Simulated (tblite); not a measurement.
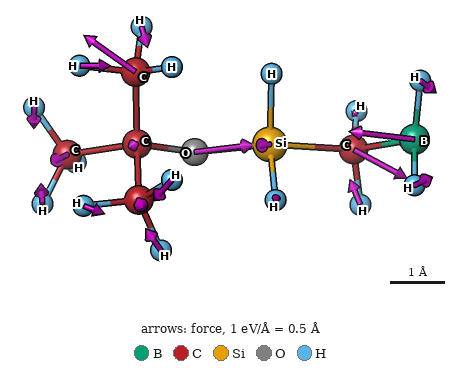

Starting geometry of C5H15BOSi with the computed forces as purple arrows. The picture is a ball-and-stick view, seen face on.

Theory: tblite 0.8.0, GFN2-xTB geometry optimisation, gas phase. 

Question: What follows when this structure is relaxed?

Answer: It isn't relaxed: the largest force vector, on the B atom, is 2.68 eV/Å. The final displacements have little in common with the starting forces (cosine between the two patterns 0.22). The largest move after the best rigid fit is that of an H atom, 1.50 Å. By element the largest moves are H 1.50 Å, O 0.68 Å, Si 0.52 Å, C 0.48 Å, B 0.42 Å. Some distances before and after: C–Si 2.866 → 3.297 Å, O–Si 1.705 → 1.612 Å, B–C 1.611 → 1.537 Å, C–H 1.137 → 1.086 Å. Among the angles between lasting bonds that change: Si–O–C 107.6° → 133.0°, C–Si–O 113.6° → 101.8°, B–C–H 105.6° → 114.8°. Among other motions, groups turn about C–C by about 55°, C–C by about 20°. After 107 geometry steps the energy has fallen by 38.8 kcal/mol. Cost: 1.6 s on 1 thread of Arm Neoverse N1, with other jobs on the host.
